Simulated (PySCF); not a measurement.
System: C4H10Br2Zn2 ((EtZn-mu-Br)2).

| atom | x (Å) | y (Å) | z (Å) |
| --- | --- | --- | --- |
| Zn | 1.6711 | 0.1809 | 1.0294 |
| C | 2.1446 | 0.7236 | 2.8548 |
| C | 0.9212 | 1.0129 | 3.7212 |
| Br | 0.9424 | -2.0510 | 0.2305 |
| Zn | 0.0521 | -0.8056 | -1.7132 |
| C | -1.2180 | -1.1847 | -3.1667 |
| C | -2.4876 | -0.3386 | -3.1262 |
| Br | 1.2435 | 1.3121 | -1.1203 |
| H | 2.7441 | -0.0915 | 3.2944 |
| H | 2.8055 | 1.6042 | 2.8009 |
| H | 0.2593 | 0.1354 | 3.8066 |
| H | 1.2008 | 1.3014 | 4.7496 |
| H | 0.3097 | 1.8354 | 3.3158 |
| H | -1.4635 | -2.2593 | -3.1277 |
| H | -0.6828 | -1.0263 | -4.1188 |
| H | -2.2684 | 0.7404 | -3.1706 |
| H | -3.0723 | -0.5091 | -2.2077 |
| H | -3.1582 | -0.5632 | -3.9743 |

Geometry: PBE0-D3(BJ)/def2-SVP.

These are results of PySCF 2.14.0, CAM-B3LYP/def2-SVPD, SCF density, gas phase, not measurements.

> What can the converged electron density and electron localisation function tell about the bonding?

C–C (1.53 Å): the density is about 1.6 e/Å³ at the midpoint; the ELF peaks at about 0.95 between the atoms, as expected for a covalent bond.
C–Zn (1.96 Å): ρ at the midpoint is about 0.74 e/Å³; the ELF peaks at about 0.90 in the valence shell of C, 0.7 Å from its nucleus, and is about 0.45 at the midpoint.
C–H (1.10 Å): the density is about 1.9 e/Å³ at the midpoint; the ELF climbs to about 1 towards the hydrogen, as it does in any bond to H: an ordinary covalent bond to hydrogen.

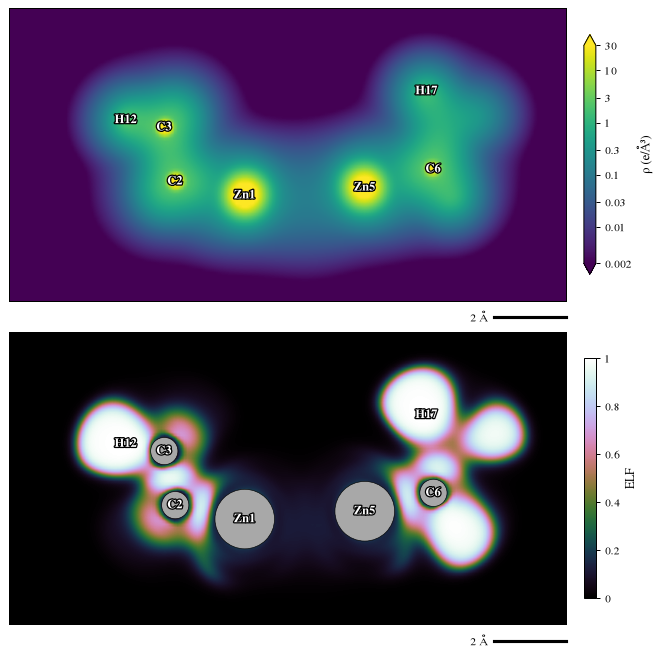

Computed electron density and electron localisation function on the plane of atoms Zn1, C2 and C3, in this order. Grey discs cover the atomic cores in the ELF map. 

Timing: the TDDFT CAM-B3LYP/def2-SVPD run behind this (18 atoms in its input) took 3.2 min on 2 threads of AMD EPYC 7R43, with a peak memory of 2.5 GiB. The host was shared with other jobs.
